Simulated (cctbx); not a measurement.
# What bonding does to the structure factors of HfN

HfN, cubic, space group Fm3̄m (No. 225), with a = 4.549 Å. Static structure factors of the conventional cell, from a PBE density from GPAW (a 550 eV cutoff and 7 × 7 × 7 k-points), are set against those of free spherical atoms at the same places. The geometry is the one relaxed with PBE. The right panel gives the relative changes of the structure factors for X-rays and for electrons, without the weakest reflections.

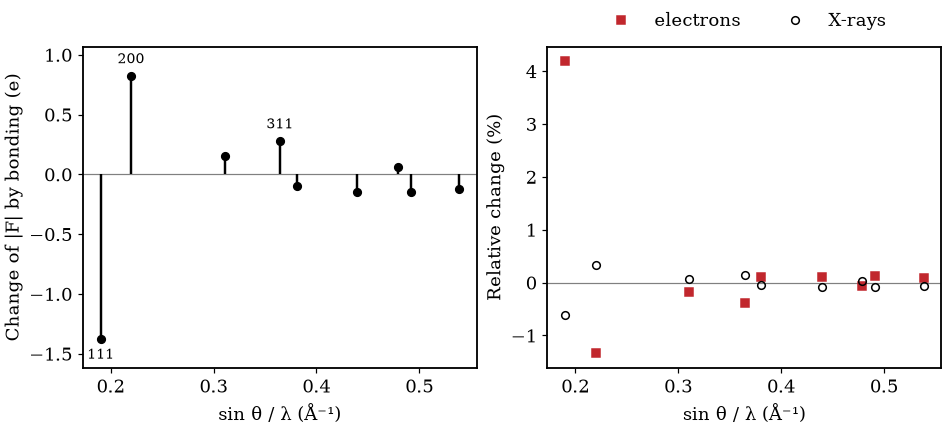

Among the reflections shown the largest change is on 111: |F| goes from 227.04 to 225.66 e, a change of −0.6 %. Past 0.36 Å⁻¹ no reflection shown changes by more than 0.28 e. Bonding rearranges the outer electrons, which are spread out and therefore scatter to small angles alone. Electrons feel the nuclei and the electrons together, and at low angles the two nearly cancel, so the same change of density weighs more: for electrons the structure factor of 111 changes by 4.2 %, for X-rays by −0.6 %.

Values given without a source come from calculations.

Measured cost of this study's runs, whether or not they are used above (HfN), on shared hosts:

| program | run | level | atoms | k-mesh | cutoff | hardware | wall time |
| --- | --- | --- | --- | --- | --- | --- | --- |
| GPAW | SCF and density | PBE | 2 | 7×7×7 | 550 eV | 4 MPI ranks of Arm Neoverse V2 | 4.4 s |
| cctbx | structure factors | – | – | – | – | 1 thread of Arm Neoverse V2 | 0.18 s |

Each time is that of one step. Some steps read the files of earlier runs, which need not all be listed here.
